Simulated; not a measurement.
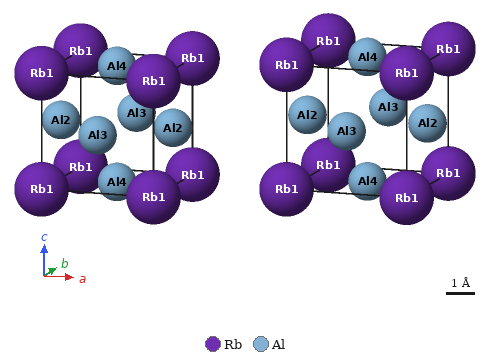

Two geometries of a crystal of RbAl₃ (built on the Cu3Au (L1_2)_221 type) (coarse preliminary run), drawn at one scale. One is the start of a relaxation, the other its converged end. The picture is a spheres-only view of the cell of the calculation, seen slightly off an axis.

Level of theory: DFT PBE, scalar-relativistic, plane waves, PAW. Settings: plane-wave cutoff 420 eV; k-point mesh 4 × 4 × 4; occupations gaussian; smearing width 0.1 eV; no spin polarisation; cell and atoms relaxed; force threshold 0.04 eV/Å; at most 70 steps.

Which one is relaxed?

The right one is the relaxed one. Case: Cu3Au (L1_2) type (Pm-3m, No. 221). The atoms keep their places relative to the cell (all moves are under 0.005 Å). The drawn cell changes as follows: a = b = c 4.383 → 4.700 Å (+7.2 %); the volume changes by +23.3 %. Near-neighbour distances that change, for instance: Rb1–Al2 3.099 → 3.323 Å. The space group stays Pm-3m (No. 221). Over 3 accepted moves (5 points after the start) the energy falls by 0.426 eV per cell of the calculation. All forces vanish by symmetry, so only the cell relaxes. Pressure: 8.04 GPa at the start and 0.00 GPa at the end. The SCF was repeated twice at an unchanged geometry on a basis and grid sized afresh for the cell, which shifted the energy by 6.6 meV per cell of the calculation at most. The run took 6.6 s on 1 thread of Arm Neoverse V1, with other jobs on the host, peak memory 0.31 GiB.
